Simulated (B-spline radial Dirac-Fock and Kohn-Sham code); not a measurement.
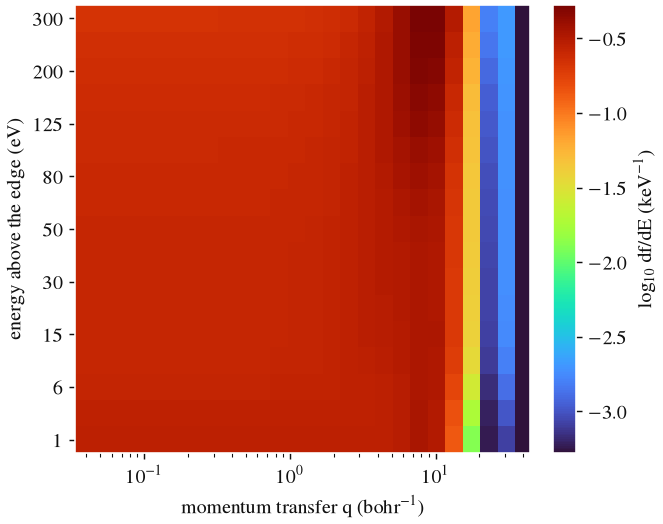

The generalised oscillator strength of one subshell against momentum transfer and energy above the edge (a Bethe surface; one row an energy, not to scale). It refers to neutral protactinium, N1 (4s) edge at 1387.0 eV. Level of theory: first Born approximation, a Dirac–Hartree–Slater potential with a Latter tail, continuum alone (no white lines); calculated with a B-spline radial code.

Q: What is the optical limit 250 eV above the edge?

A: 0.223 keV⁻¹.

Q: Is there a maximum at finite q at 250 eV above the edge?

A: Yes, 0.510 keV⁻¹ near q = 7.6 bohr⁻¹.
